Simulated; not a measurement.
**CH6AlFO: molecular dynamics (part 4 of 4)**

The same run, continued: CH6AlFO; RKS PBE0-D4/def2-SVP.

Geometry of the input (Å):
```
Al -0.4793  -0.0209  -0.1779
H  -0.4763  1.6868  -0.6358
C  0.3785  -0.4325  1.5023
F  -1.9439  -0.6734  -0.6028
H  0.0833  1.1672  -1.3929
O  0.5651  0.0883  -1.7041
H  1.3313  0.0928  1.6063
H  -0.2505  -0.1544  2.3524
H  0.5794  -1.5052  1.5863
H  0.2123  -0.2485  -2.5338
```

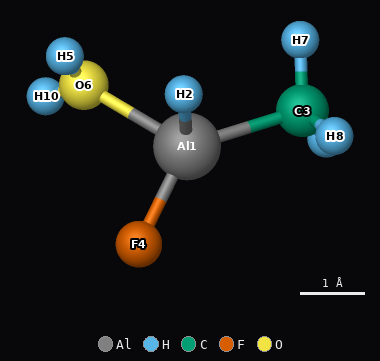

Figure 1. The geometry at step 67 of the log (ball-and-stick view, seen at a tilt; atoms are numbered from 1 in the order of the input).

Trajectory as extended XYZ, continued
```
10
Properties=species:S:1:pos:R:3:forces:R:3 step=54 time_fs=27.0 energy=-12482.05532 temperature=1002.0
Al   -0.4920   -0.0467   -0.0804   -1.3821   1.0570  -0.4333
H    -0.5018    1.6160   -0.1983   -0.0990  -0.3221  -0.0543
C     0.4741   -0.4255    1.5612    0.6612  -0.5520   1.0261
F    -1.9835   -0.6483   -0.7319    1.1851  -0.0361   0.6856
H     0.2485    1.0916   -1.9366    0.6533  -2.5554   0.5702
O     0.4959    0.0920   -1.7679   -0.6076   3.2749   0.5622
H     1.4294    0.2050    1.5254   -1.1256  -0.5438   0.1412
H    -0.1921   -0.0315    2.4016    0.7417  -0.1723  -0.8634
H     0.7873   -1.4576    1.9017   -0.2969   0.7463  -0.4374
H     0.7541   -0.3090   -2.5771    0.2701  -0.8966  -1.1969
10
Properties=species:S:1:pos:R:3:forces:R:3 step=55 time_fs=27.5 energy=-12481.93539 temperature=889.7
Al   -0.4941   -0.0449   -0.0796   -1.3131   1.0192  -0.4313
H    -0.5148    1.6207   -0.1770   -0.0686  -0.3359  -0.1072
C     0.4816   -0.4256    1.5651    0.0408  -0.9358   1.0948
F    -1.9848   -0.6494   -0.7337    1.2056  -0.0199   0.6998
H     0.2560    1.1281   -1.9510    0.8119  -3.5279   0.7310
O     0.4974    0.0903   -1.7709   -0.7903   4.1544   0.4683
H     1.4212    0.1971    1.5241   -0.7495  -0.3040   0.1881
H    -0.2083   -0.0306    2.3997    0.9596  -0.2495  -1.0022
H     0.7847   -1.4703    1.9060   -0.3286   1.0012  -0.4915
H     0.7552   -0.3304   -2.5718    0.2321  -0.8017  -1.1498
10
Properties=species:S:1:pos:R:3:forces:R:3 step=56 time_fs=28.0 energy=-12481.81853 temperature=779.1
Al   -0.4963   -0.0430   -0.0789   -1.2447   0.9779  -0.4110
H    -0.5281    1.6246   -0.1560   -0.0397  -0.3489  -0.1542
C     0.4890   -0.4259    1.5694   -0.6473  -1.3326   1.0855
F    -1.9859   -0.6505   -0.7354    1.2217  -0.0070   0.7104
H     0.2654    1.1563   -1.9638    0.8734  -4.1161   0.8141
O     0.4987    0.0892   -1.7738   -0.8025   4.5383   0.2190
H     1.4112    0.1885    1.5233   -0.2821  -0.0044   0.2222
H    -0.2222   -0.0303    2.3954    1.1266  -0.2986  -1.0755
H     0.7813   -1.4806    1.9091   -0.3331   1.1791  -0.5201
H     0.7568   -0.3537   -2.5693    0.1278  -0.5876  -0.8904
10
Properties=species:S:1:pos:R:3:forces:R:3 step=57 time_fs=28.5 energy=-12481.72909 temperature=694.2
Al   -0.4986   -0.0409   -0.0781   -1.1783   0.9359  -0.3722
H    -0.5414    1.6277   -0.1353   -0.0130  -0.3624  -0.1940
C     0.4963   -0.4265    1.5738   -1.3711  -1.7247   1.0024
F    -1.9869   -0.6516   -0.7370    1.2338   0.0022   0.7170
H     0.2769    1.1745   -1.9745    0.8793  -4.4425   0.8355
O     0.5000    0.0888   -1.7767   -0.7056   4.5693  -0.1379
H     1.4006    0.1799    1.5230    0.2510   0.3398   0.2420
H    -0.2334   -0.0306    2.3885    1.2381  -0.3195  -1.0852
H     0.7771   -1.4881    1.9110   -0.3120   1.2764  -0.5229
H     0.7588   -0.3784   -2.5689   -0.0222  -0.2745  -0.4847
10
Properties=species:S:1:pos:R:3:forces:R:3 step=58 time_fs=29.0 energy=-12481.68024 temperature=648.1
Al   -0.5011   -0.0389   -0.0774   -1.1143   0.8954  -0.3165
H    -0.5547    1.6299   -0.1151    0.0108  -0.3764  -0.2262
C     0.5033   -0.4274    1.5784   -2.0756  -2.0790   0.8480
F    -1.9877   -0.6528   -0.7386    1.2423   0.0076   0.7193
H     0.2905    1.1822   -1.9833    0.8528  -4.5782   0.8060
O     0.5011    0.0891   -1.7797   -0.5507   4.3572  -0.5251
H     1.3905    0.1720    1.5233    0.8014   0.6978   0.2479
H    -0.2416   -0.0318    2.3790    1.2899  -0.3123  -1.0331
H     0.7722   -1.4926    1.9116   -0.2673   1.2901  -0.4997
H     0.7606   -0.4037   -2.5697   -0.1894   0.0978  -0.0205
10
Properties=species:S:1:pos:R:3:forces:R:3 step=59 time_fs=29.5 energy=-12481.68031 temperature=649.2
Al   -0.5036   -0.0367   -0.0768   -1.0529   0.8570  -0.2467
H    -0.5681    1.6312   -0.0954    0.0316  -0.3900  -0.2515
C     0.5099   -0.4287    1.5832   -2.6830  -2.3461   0.6212
F    -1.9884   -0.6539   -0.7401    1.2477   0.0095   0.7172
H     0.3061    1.1789   -1.9902    0.8029  -4.5450   0.7303
O     0.5022    0.0901   -1.7827   -0.3740   3.9677  -0.8655
H     1.3824    0.1659    1.5242    1.2982   1.0224   0.2435
H    -0.2468   -0.0337    2.3670    1.2781  -0.2767  -0.9208
H     0.7666   -1.4940    1.9111   -0.2013   1.2176  -0.4507
H     0.7621   -0.4289   -2.5705   -0.3473   0.4834   0.4231
10
Properties=species:S:1:pos:R:3:forces:R:3 step=60 time_fs=30.0 energy=-12481.73377 temperature=701.4
Al   -0.5062   -0.0344   -0.0761   -0.9938   0.8208  -0.1665
H    -0.5814    1.6316   -0.0764    0.0493  -0.4013  -0.2709
C     0.5160   -0.4305    1.5881   -3.1040  -2.4670   0.3175
F    -1.9889   -0.6550   -0.7414    1.2503   0.0082   0.7108
H     0.3237    1.1647   -1.9953    0.7287  -4.3160   0.6051
O     0.5032    0.0916   -1.7858   -0.1945   3.4120  -1.0978
H     1.3774    0.1622    1.5257    1.6592   1.2570   0.2355
H    -0.2489   -0.0362    2.3528    1.1979  -0.2118  -0.7492
H     0.7605   -1.4924    1.9094   -0.1159   1.0560  -0.3761
H     0.7627   -0.4529   -2.5704   -0.4772   0.8420   0.7915
10
Properties=species:S:1:pos:R:3:forces:R:3 step=61 time_fs=30.5 energy=-12481.83559 temperature=799.3
Al   -0.5090   -0.0321   -0.0755   -0.9368   0.7857  -0.0798
H    -0.5945    1.6310   -0.0579    0.0641  -0.4079  -0.2855
C     0.5215   -0.4327    1.5931   -3.2626  -2.3910  -0.0684
F    -1.9893   -0.6561   -0.7427    1.2506   0.0041   0.7006
H     0.3430    1.1402   -1.9989    0.6224  -3.8118   0.4182
O     0.5041    0.0937   -1.7892   -0.0163   2.6388  -1.1764
H     1.3763    0.1615    1.5277    1.8152   1.3513   0.2316
H    -0.2481   -0.0393    2.3368    1.0457  -0.1167  -0.5195
H     0.7542   -1.4884    1.9069   -0.0139   0.8046  -0.2766
H     0.7621   -0.4749   -2.5683   -0.5683   1.1428   1.0558
10
Properties=species:S:1:pos:R:3:forces:R:3 step=62 time_fs=31.0 energy=-12481.96219 temperature=919.6
Al   -0.5118   -0.0297   -0.0749   -0.8811   0.7510   0.0095
H    -0.6076    1.6295   -0.0401    0.0760  -0.4070  -0.2967
C     0.5263   -0.4355    1.5981   -3.1245  -2.0964  -0.5358
F    -1.9895   -0.6572   -0.7439    1.2488  -0.0022   0.6871
H     0.3639    1.1066   -2.0016    0.4726  -2.8946   0.1439
O     0.5051    0.0961   -1.7927    0.1662   1.5297  -1.0601
H     1.3796    0.1640    1.5303    1.7359   1.2799   0.2375
H    -0.2449   -0.0426    2.3196    0.8206   0.0091  -0.2357
H     0.7478   -1.4824    1.9037    0.1016   0.4674  -0.1547
H     0.7602   -0.4942   -2.5637   -0.6160   1.3630   1.2050
10
Properties=species:S:1:pos:R:3:forces:R:3 step=64 time_fs=32.0 energy=-12482.08350 temperature=1031.4
Al   -0.5176   -0.0247   -0.0736   -0.7702   0.6799   0.1784
H    -0.6331    1.6234   -0.0067    0.0920  -0.3735  -0.3121
C     0.5341   -0.4422    1.6077   -2.0982  -0.9775  -1.6491
F    -1.9894   -0.6594   -0.7460    1.2400  -0.0193   0.6526
H     0.4085    1.0220   -2.0069    0.0319   0.8965  -0.8335
O     0.5072    0.1015   -1.8001    0.5440  -2.3520  -0.0466
H     1.3979    0.1777    1.5372    1.0012   0.7135   0.2799
H    -0.2332   -0.0488    2.2842    0.1850   0.3388   0.4491
H     0.7361   -1.4680    1.8965    0.3510  -0.3949   0.1339
H     0.7520   -0.5228   -2.5458   -0.5766   1.4884   1.1473
10
Properties=species:S:1:pos:R:3:forces:R:3 step=65 time_fs=32.5 energy=-12481.97295 temperature=927.3
Al   -0.5206   -0.0221   -0.0730   -0.7117   0.6420   0.2490
H    -0.6455    1.6191    0.0089    0.0962  -0.3374  -0.3169
C     0.5373   -0.4459    1.6120   -1.3845  -0.3022  -2.2207
F    -1.9891   -0.6605   -0.7470    1.2324  -0.0293   0.6336
H     0.4312    0.9802   -2.0118   -0.1905   3.8230  -1.5835
O     0.5083    0.1038   -1.8039    0.6666  -5.1420   0.9146
H     1.4112    0.1876    1.5417    0.4914   0.3172   0.3066
H    -0.2262   -0.0510    2.2676   -0.1797   0.5216   0.8056
H     0.7313   -1.4617    1.8932    0.4679  -0.8471   0.2799
H     0.7458   -0.5317   -2.5326   -0.4882   1.3542   0.9318
10
Properties=species:S:1:pos:R:3:forces:R:3 step=66 time_fs=33.0 energy=-12481.77709 temperature=748.0
Al   -0.5237   -0.0195   -0.0723   -0.6479   0.5996   0.3049
H    -0.6577    1.6139    0.0238    0.0981  -0.2872  -0.3198
C     0.5403   -0.4497    1.6159   -0.6764   0.3315  -2.7298
F    -1.9887   -0.6616   -0.7478    1.2218  -0.0395   0.6147
H     0.4535    0.9476   -2.0205   -0.2949   6.6735  -2.3657
O     0.5095    0.1053   -1.8075    0.6241  -7.7082   2.0521
H     1.4257    0.1982    1.5469   -0.0126  -0.0821   0.3283
H    -0.2197   -0.0518    2.2530   -0.5224   0.6897   1.1265
H     0.7276   -1.4574    1.8906    0.5644  -1.2395   0.4076
H     0.7384   -0.5374   -2.5171   -0.3541   1.0621   0.5811
10
Properties=species:S:1:pos:R:3:forces:R:3 step=67 time_fs=33.5 energy=-12481.64040 temperature=624.4
Al   -0.5269   -0.0168   -0.0716   -0.5769   0.5496   0.3438
H    -0.6697    1.6080    0.0379    0.0975  -0.2230  -0.3204
C     0.5431   -0.4534    1.6193   -0.0652   0.8491  -3.1167
F    -1.9881   -0.6627   -0.7486    1.2069  -0.0497   0.5968
H     0.4751    0.9308   -2.0349   -0.2152   8.1159  -2.8405
O     0.5109    0.1057   -1.8109    0.3537  -8.7079   3.0295
H     1.4402    0.2086    1.5528   -0.4594  -0.4446   0.3405
H    -0.2144   -0.0511    2.2411   -0.7915   0.8151   1.3722
H     0.7253   -1.4561    1.8889    0.6287  -1.5088   0.5017
H     0.7301   -0.5406   -2.5003   -0.1785   0.6043   0.0931
10
Properties=species:S:1:pos:R:3:forces:R:3 step=68 time_fs=34.0 energy=-12481.67771 temperature=657.2
Al   -0.5301   -0.0140   -0.0709   -0.4978   0.4899   0.3659
H    -0.6815    1.6016    0.0513    0.0947  -0.1463  -0.3186
C     0.5459   -0.4569    1.6220    0.3822   1.2044  -3.3340
F    -1.9874   -0.6639   -0.7493    1.1868  -0.0599   0.5805
H     0.4962    0.9335   -2.0561   -0.0283   7.2442  -2.6858
O     0.5123    0.1048   -1.8137   -0.0544  -7.2571   3.4995
H     1.4536    0.2179    1.5596   -0.8206  -0.7471   0.3408
H    -0.2111   -0.0483    2.2324   -0.9399   0.8707   1.5091
H     0.7245   -1.4583    1.8885    0.6522  -1.6048   0.5502
H     0.7214   -0.5423   -2.4832    0.0252   0.0061  -0.5077
10
Properties=species:S:1:pos:R:3:forces:R:3 step=69 time_fs=34.5 energy=-12481.83055 temperature=796.4
Al   -0.5334   -0.0112   -0.0701   -0.4113   0.4213   0.3745
H    -0.6930    1.5948    0.0639    0.0898  -0.0596  -0.3144
C     0.5488   -0.4602    1.6241    0.6307   1.3834  -3.3595
F    -1.9865   -0.6650   -0.7499    1.1615  -0.0705   0.5655
H     0.5173    0.9536   -2.0838    0.1020   4.6081  -1.9413
O     0.5136    0.1028   -1.8161   -0.4086  -3.9822   3.4267
H     1.4650    0.2255    1.5672   -1.0860  -0.9793   0.3291
H    -0.2099   -0.0435    2.2274   -0.9398   0.8380   1.5196
H     0.7253   -1.4645    1.8894    0.6320  -1.5056   0.5483
H     0.7127   -0.5441   -2.4673    0.2298  -0.6535  -1.1485
10
Properties=species:S:1:pos:R:3:forces:R:3 step=70 time_fs=35.0 energy=-12481.95298 temperature=912.2
Al   -0.5367   -0.0084   -0.0693   -0.3201   0.3468   0.3745
H    -0.7043    1.5879    0.0757    0.0831   0.0337  -0.3080
C     0.5518   -0.4633    1.6254    0.6781   1.4013  -3.2036
F    -1.9854   -0.6662   -0.7505    1.1317  -0.0823   0.5513
H     0.5386    0.9847   -2.1161    0.0962   1.5707  -0.9557
O     0.5150    0.1002   -1.8179   -0.5884  -0.3793   3.0307
H     1.4738    0.2307    1.5756   -1.2554  -1.1392   0.3063
H    -0.2110   -0.0367    2.2260   -0.7927   0.7145   1.4080
H     0.7276   -1.4742    1.8915    0.5723  -1.2265   0.4998
H     0.7046   -0.5473   -2.4542    0.3954  -1.2397  -1.7034
10
Properties=species:S:1:pos:R:3:forces:R:3 step=71 time_fs=35.5 energy=-12481.97366 temperature=935.6
Al   -0.5400   -0.0055   -0.0685   -0.2275   0.2701   0.3718
H    -0.7155    1.5810    0.0869    0.0750   0.1296  -0.2996
C     0.5549   -0.4660    1.6262    0.5496   1.2910  -2.9043
F    -1.9842   -0.6673   -0.7510    1.0985  -0.0956   0.5369
H     0.5601    1.0195   -2.1507   -0.0137  -0.9287  -0.0426
O     0.5162    0.0975   -1.8193   -0.5841   2.4569   2.4758
H     1.4796    0.2332    1.5848   -1.3329  -1.2281   0.2742
H    -0.2141   -0.0281    2.2279   -0.5286   0.5146   1.1987
H     0.7312   -1.4869    1.8949    0.4824  -0.8138   0.4154
H     0.6975   -0.5536   -2.4451    0.4813  -1.5958  -2.0262
10
Properties=species:S:1:pos:R:3:forces:R:3 step=72 time_fs=36.0 energy=-12481.91264 temperature=881.3
Al   -0.5433   -0.0026   -0.0676   -0.1364   0.1943   0.3711
H    -0.7265    1.5745    0.0973    0.0662   0.2241  -0.2897
C     0.5582   -0.4685    1.6263    0.2854   1.0903  -2.5148
F    -1.9829   -0.6685   -0.7514    1.0630  -0.1106   0.5218
H     0.5816    1.0522   -2.1854   -0.1663  -2.6479   0.6708
O     0.5173    0.0952   -1.8203   -0.4340   4.1726   1.7858
H     1.4823    0.2328    1.5946   -1.3230  -1.2483   0.2350
H    -0.2183   -0.0184    2.2327   -0.1954   0.2647   0.9279
H     0.7360   -1.5015    1.8993    0.3746  -0.3297   0.3088
H     0.6915   -0.5637   -2.4409    0.4659  -1.6093  -2.0168
10
Properties=species:S:1:pos:R:3:forces:R:3 step=73 time_fs=36.5 energy=-12481.81705 temperature=792.2
Al   -0.5467    0.0003   -0.0667   -0.0490   0.1223   0.3757
H    -0.7373    1.5685    0.1070    0.0571   0.3134  -0.2791
C     0.5615   -0.4708    1.6260   -0.0729   0.8318  -2.0887
F    -1.9814   -0.6697   -0.7518    1.0262  -0.1272   0.5057
H     0.6028    1.0785   -2.2186   -0.3211  -3.7053   1.1853
O     0.5184    0.0935   -1.8211   -0.1884   4.8783   0.9599
H     1.4817    0.2294    1.6050   -1.2283  -1.2010   0.1910
H    -0.2231   -0.0080    2.2398    0.1567  -0.0053   0.6329
H     0.7417   -1.5169    1.9044    0.2602   0.1645   0.1937
H     0.6866   -0.5776   -2.4415    0.3596  -1.2713  -1.6766
10
Properties=species:S:1:pos:R:3:forces:R:3 step=75 time_fs=37.5 energy=-12481.64291 temperature=627.6
Al   -0.5534    0.0062   -0.0648    0.1105   0.0010   0.4066
H    -0.7585    1.5589    0.1245    0.0413   0.4620  -0.2587
C     0.5680   -0.4748    1.6241   -0.9488   0.2248  -1.2894
F    -1.9781   -0.6721   -0.7523    0.9509  -0.1637   0.4694
H     0.6425    1.1032   -2.2756   -0.5790  -4.5628   1.7891
O     0.5205    0.0923   -1.8222    0.3793   4.4310  -0.8326
H     1.4723    0.2142    1.6270   -0.7907  -0.9063   0.0980
H    -0.2307    0.0122    2.2578    0.7656  -0.5069   0.0838
H     0.7547   -1.5455    1.9157    0.0450   1.0049  -0.0218
H     0.6790   -0.6132   -2.4534    0.0258   0.0160  -0.4443
10
Properties=species:S:1:pos:R:3:forces:R:3 step=76 time_fs=38.0 energy=-12481.59472 temperature=582.5
Al   -0.5568    0.0092   -0.0638    0.1823  -0.0427   0.4335
H    -0.7690    1.5557    0.1323    0.0357   0.5152  -0.2504
C     0.5711   -0.4768    1.6228   -1.4283  -0.0993  -0.9661
F    -1.9763   -0.6733   -0.7524    0.9136  -0.1827   0.4490
H     0.6604    1.0995   -2.2980   -0.6753  -4.6070   1.9469
O     0.5216    0.0928   -1.8230    0.6190   3.8032  -1.6067
H     1.4644    0.2031    1.6384   -0.4541  -0.6634   0.0543
H    -0.2321    0.0208    2.2674    0.9803  -0.7077  -0.1371
H     0.7615   -1.5567    1.9215   -0.0462   1.3008  -0.1103
H     0.6755   -0.6318   -2.4618   -0.1269   0.6835   0.1869
10
Properties=species:S:1:pos:R:3:forces:R:3 step=77 time_fs=38.5 energy=-12481.58723 temperature=576.5
Al   -0.5601    0.0121   -0.0627    0.2495  -0.0713   0.4676
H    -0.7794    1.5537    0.1396    0.0321   0.5513  -0.2442
C     0.5738   -0.4788    1.6212   -1.9152  -0.4216  -0.7100
F    -1.9743   -0.6746   -0.7526    0.8769  -0.2018   0.4271
H     0.6767    1.0848   -2.3158   -0.7456  -4.4615   2.0242
O     0.5229    0.0938   -1.8239    0.7978   3.1012  -2.2026
H     1.4554    0.1904    1.6500   -0.0534  -0.3679   0.0161
H    -0.2311    0.0277    2.2766    1.1253  -0.8659  -0.3126
H     0.7682   -1.5648    1.9269   -0.1238   1.5000  -0.1818
H     0.6716   -0.6488   -2.4697   -0.2437   1.2374   0.7162
10
Properties=species:S:1:pos:R:3:forces:R:3 step=78 time_fs=39.0 energy=-12481.62788 temperature=616.6
Al   -0.5635    0.0150   -0.0617    0.3123  -0.0826   0.5083
H    -0.7898    1.5531    0.1462    0.0310   0.5686  -0.2402
C     0.5761   -0.4808    1.6195   -2.3861  -0.7223  -0.5258
F    -1.9723   -0.6759   -0.7526    0.8411  -0.2208   0.4037
H     0.6913    1.0594   -2.3287   -0.7805  -4.1128   2.0055
O     0.5242    0.0953   -1.8252    0.9024   2.3503  -2.5752
H     1.4463    0.1769    1.6616    0.3866  -0.0391  -0.0152
H    -0.2275    0.0325    2.2852    1.2014  -0.9794  -0.4407
H     0.7746   -1.5693    1.9320   -0.1868   1.6004  -0.2347
H     0.6672   -0.6628   -2.4759   -0.3213   1.6377   1.1144
10
Properties=species:S:1:pos:R:3:forces:R:3 step=79 time_fs=39.5 energy=-12481.71508 temperature=700.8
Al   -0.5668    0.0180   -0.0605    0.3709  -0.0749   0.5548
H    -0.8001    1.5538    0.1523    0.0324   0.5663  -0.2385
C     0.5780   -0.4830    1.6177   -2.8043  -0.9703  -0.4140
F    -1.9701   -0.6772   -0.7526    0.8064  -0.2395   0.3786
H     0.7039    1.0241   -2.3368   -0.7597  -3.5000   1.8474
O     0.5257    0.0971   -1.8269    0.9157   1.5018  -2.6767
H     1.4381    0.1632    1.6732    0.8252   0.2916  -0.0399
H    -0.2210    0.0350    2.2927    1.2112  -1.0481  -0.5214
H     0.7806   -1.5699    1.9365   -0.2346   1.6018  -0.2678
H     0.6621   -0.6729   -2.4794   -0.3632   1.8713   1.3776
10
Properties=species:S:1:pos:R:3:forces:R:3 step=80 time_fs=40.0 energy=-12481.83137 temperature=811.8
Al   -0.5701    0.0209   -0.0593    0.4250  -0.0475   0.6061
H    -0.8103    1.5558    0.1578    0.0364   0.5446  -0.2389
C     0.5793   -0.4854    1.6158   -3.1201  -1.1253  -0.3723
F    -1.9678   -0.6786   -0.7526    0.7731  -0.2579   0.3520
H     0.7148    0.9804   -2.3406   -0.6475  -2.5176   1.4725
O     0.5273    0.0992   -1.8290    0.8077   0.4538  -2.4342
H     1.4319    0.1502    1.6847    1.2087   0.5834  -0.0619
H    -0.2115    0.0349    2.2989    1.1581  -1.0720  -0.5543
H     0.7860   -1.5667    1.9403   -0.2660   1.5046  -0.2797
H     0.6560   -0.6785   -2.4796   -0.3753   1.9339   1.5106
```

Summary

```csv
quantity,value
outcome,finished
mean temperature over the second half,767 K
trajectory,"80 steps, 40 fs"
ensemble,nvt_nose_hoover
temperature in the input,1000 K
time step,0.5 fs
potential energy (last step),−12481.8314 eV
mean-field energy (last step),−12481.7182 eV
dispersion energy (last step),−0.1132 eV
SCF solution under orbital rotations (last step),stable
largest force (length of the vector) (last step),3.338 eV/Å
dipole moment (last step),5.86 D
wall time,71 s (CPU time 4.4 min)
peak memory,0.45 GiB
```

So short a trajectory is not equilibrated.

Hardware used: 4 threads of Intel Xeon Platinum 8488C. The host was shared with other jobs. The program was a development build.
